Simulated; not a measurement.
Atomic calculation, with input and output: Og⁺

The oganesson ion Og⁺ in the configuration [Rn] 5f14 6d10 7s1 7p6 (high spin). Computed at this level: scalar-relativistic Kohn-Sham, LDA (Slater exchange, Perdew-Wang correlation), spin-polarised, spherical densities, finite nucleus (the in-house radial solver).

Key numbers:

```tsv
quantity	value
outcome	converged
total energy	−54129.9780 hartree
kinetic energy	75491.6199 hartree
electron–nucleus energy	−147671.6093 hartree
Hartree energy	18780.2863 hartree
exchange–correlation energy	−730.274905 hartree
radius at density 0.001 e/bohr³	4.49 bohr
SCF iterations	13
hardware	1 CPU thread, shared host
```

The input:
```
Z 118
configuration [Rn] 5f14 6d10 7p6 7s1 7s0
relativity scalar-relativistic
functional lda,pw
spin polarised
nucleus finite rms 6.1352 fm
c 137.035999084
```

Energies in input and log are in hartree, lengths in bohr (the nuclear radius in fm).

The program's output:
```
1s      1   1.0000       -8178.17679430
2s      1   1.0000       -1712.60453633
2p      1   3.0000       -1232.69182212
3s      1   1.0000        -465.77896710
3p      1   3.0000        -338.74294668
3d      1   5.0000        -270.18389933
4s      1   1.0000        -137.47315241
4p      1   3.0000         -96.47173715
4d      1   5.0000         -70.47882004
4f      1   7.0000         -47.44582265
5s      1   1.0000         -38.37127864
5p      1   3.0000         -24.48208921
5d      1   5.0000         -14.79890820
5f      1   7.0000          -6.10578684
6s      1   1.0000          -8.57517933
6p      1   3.0000          -4.53206969
6d      1   5.0000          -1.73245612
7p      1   3.0000          -0.58683192
7s      1   1.0000          -1.40525617
1s      2   1.0000       -8178.17481377
2s      2   1.0000       -1712.60356223
2p      2   3.0000       -1232.69100859
3s      2   1.0000        -465.77814258
3p      2   3.0000        -338.74215205
3d      2   5.0000        -270.18312780
4s      2   1.0000        -137.47212438
4p      2   3.0000         -96.47058360
4d      2   5.0000         -70.47760464
4f      2   7.0000         -47.44467437
5s      2   1.0000         -38.36960931
5p      2   3.0000         -24.48010801
5d      2   5.0000         -14.79648776
5f      2   7.0000          -6.10287530
6s      2   1.0000          -8.57118556
6p      2   3.0000          -4.52471431
6d      2   5.0000          -1.71747677
7p      2   3.0000          -0.57335666
7s      2   0.0000          -1.38333056
Etot -54129.97800380474
Ekin 75491.61990999483
Encl -147671.6093366567
Eh 18780.286327388312
Exc -730.2749045311853
err 1.7108768052133015e-08
it 13
```

Orbitals:

| orbital | occupation | energy (eV) | ⟨r⟩ (bohr) | outer maximum (bohr) |
| --- | --- | --- | --- | --- |
| 1s up | 1 | −222539.5 | 0.008808 | 0.00449 |
| 1s down | 1 | −222539.5 | 0.008808 | 0.00449 |
| 2s up | 1 | −46602.3 | 0.03709 | 0.0307 |
| 2s down | 1 | −46602.3 | 0.03709 | 0.0307 |
| 2p up | 3 | −33543.3 | 0.03877 | 0.0296 |
| 2p down | 3 | −33543.2 | 0.03877 | 0.0296 |
| 3s up | 1 | −12674.5 | 0.09766 | 0.0900 |
| 3s down | 1 | −12674.5 | 0.09766 | 0.0900 |
| 3p up | 3 | −9217.7 | 0.1093 | 0.101 |
| 3p down | 3 | −9217.6 | 0.1093 | 0.101 |
| 3d up | 5 | −7352.1 | 0.1015 | 0.0839 |
| 3d down | 5 | −7352.1 | 0.1015 | 0.0839 |
| 4s up | 1 | −3740.8 | 0.2082 | 0.200 |
| 4s down | 1 | −3740.8 | 0.2082 | 0.200 |
| 4p up | 3 | −2625.1 | 0.2387 | 0.229 |
| 4p down | 3 | −2625.1 | 0.2387 | 0.229 |
| 4d up | 5 | −1917.8 | 0.2470 | 0.233 |
| 4d down | 5 | −1917.8 | 0.2470 | 0.233 |
| 4f up | 7 | −1291.1 | 0.2331 | 0.195 |
| 4f down | 7 | −1291.0 | 0.2331 | 0.195 |
| 5s up | 1 | −1044.1 | 0.4066 | 0.396 |
| 5s down | 1 | −1044.1 | 0.4066 | 0.396 |
| 5p up | 3 | −666.192 | 0.4780 | 0.462 |
| 5p down | 3 | −666.138 | 0.4780 | 0.462 |
| 5d up | 5 | −402.699 | 0.5353 | 0.506 |
| 5d down | 5 | −402.633 | 0.5353 | 0.506 |
| 6s up | 1 | −233.343 | 0.8021 | 0.767 |
| 6s down | 1 | −233.234 | 0.8020 | 0.767 |
| 5f up | 7 | −166.147 | 0.6111 | 0.546 |
| 5f down | 7 | −166.068 | 0.6110 | 0.546 |
| 6p up | 3 | −123.324 | 0.9989 | 0.934 |
| 6p down | 3 | −123.124 | 0.9979 | 0.934 |
| 6d up | 5 | −47.143 | 1.291 | 1.15 |
| 6d down | 5 | −46.735 | 1.289 | 1.14 |
| 7s up | 1 | −38.239 | 1.760 | 1.60 |
| 7s down | 0 | −37.642 | 1.763 | 1.60 |
| 7p up | 3 | −15.969 | 2.493 | 2.18 |
| 7p down | 3 | −15.602 | 2.516 | 2.19 |

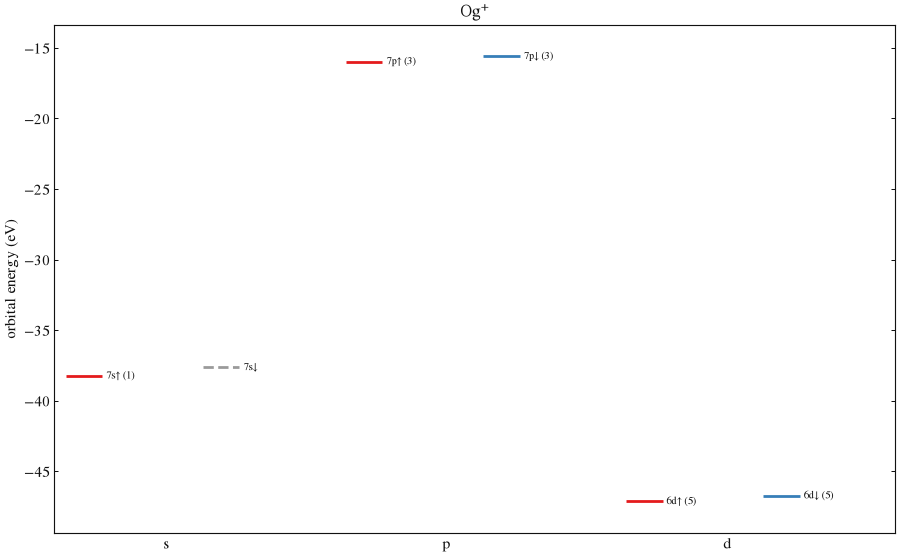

**Figure 1.** The outer levels are drawn by angular momentum (occupations in brackets, up spins at the left of each column and down spins at the right, empty levels dashed). The highest occupied level is 7p down at −15.6 eV. From the top down the occupied levels run 7p down (−15.6 eV), 7p up (−16.0 eV), 7s up (−38.2 eV), 6d down (−46.7 eV), 6d up (−47.1 eV). The lowest empty level drawn is 7s down at −37.6 eV, below the highest occupied one, so this filling isn't the aufbau one. The largest exchange splitting (down less up) among the shells drawn in both spins is that of 7s, 0.597 eV. The order isn't aufbau: the empty 7s down level lies under the highest occupied one.

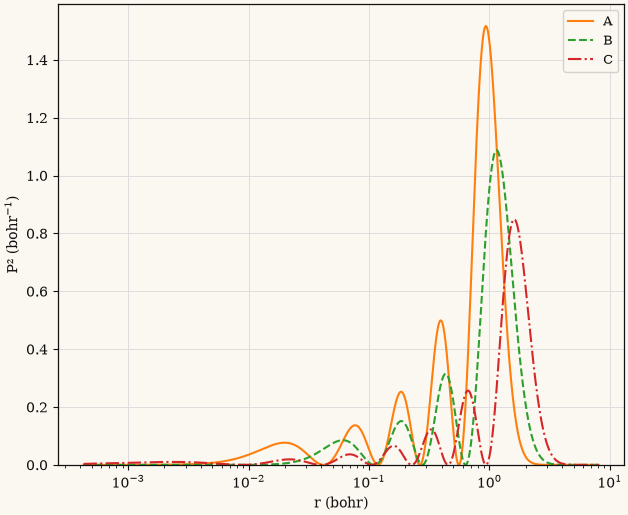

**Figure 2.** The radial probability densities P² of 6p up, 7s up and 6d up. A is 6p up; B is 6d up; C is 7s up. 6p up: outer maximum at 0.934 bohr, ⟨r⟩ = 0.999 bohr, 4 nodes, eigenvalue −123.3 eV; 6d up: outer maximum at 1.15 bohr, ⟨r⟩ = 1.29 bohr, 3 nodes, eigenvalue −47.1 eV; 7s up: outer maximum at 1.60 bohr, ⟨r⟩ = 1.76 bohr, 6 nodes, eigenvalue −38.2 eV.

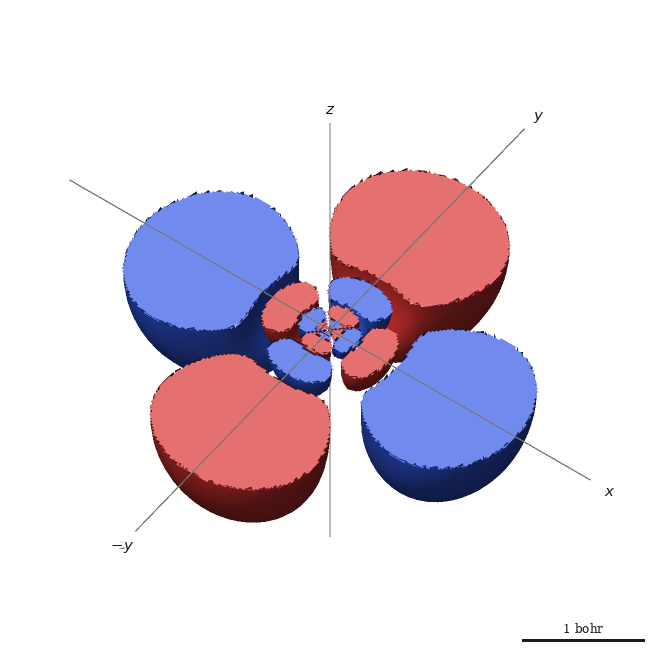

**Figure 3.** One occupied orbital of down spin is shown. The surface of constant |ψ| that holds about 80 % of the electron is drawn, blue where ψ is positive and red where it is negative, with the half in front of the xy plane cut away and the cut face painted. The radial function comes from the spherical calculation and is multiplied by a real spherical harmonic; the overall sign is chosen so that the largest lobe of P(r) is positive; at the scalar-relativistic level it is the large component. It is 6d(x²−y²) of down spin. It has two nodal planes at 45° to x and y and 3 radial nodes, at r = 0.110, 0.277 and 0.633 bohr. The outermost maximum of P² lies at 1.14 bohr, ⟨r⟩ = 1.29 bohr, 90 % of the charge lies within 1.87 bohr, and the eigenvalue is −46.7 eV, with 5 electrons in the shell for this spin.

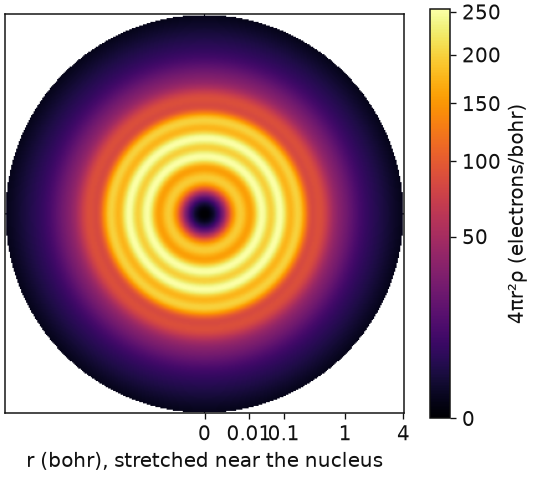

**Figure 4.** The radial density 4πr²ρ as a disc about the nucleus, with the radius drawn as r to the power 0.25. There are 5 maxima, at r = 0.00434, 0.0282, 0.0837, 0.195 and 0.446 bohr, parted by minima at 0.0110, 0.0506, 0.142 and 0.365 bohr, inside which lie 1.8, 10.4, 30.2 and 62.7 electrons. The outermost maximum rises little above the minimum before it. The configuration has 7 principal shells, so not every shell has a maximum of its own.

Time and hardware: the run behind this needed 0.45 s (wall time) on one thread (processor not recorded).
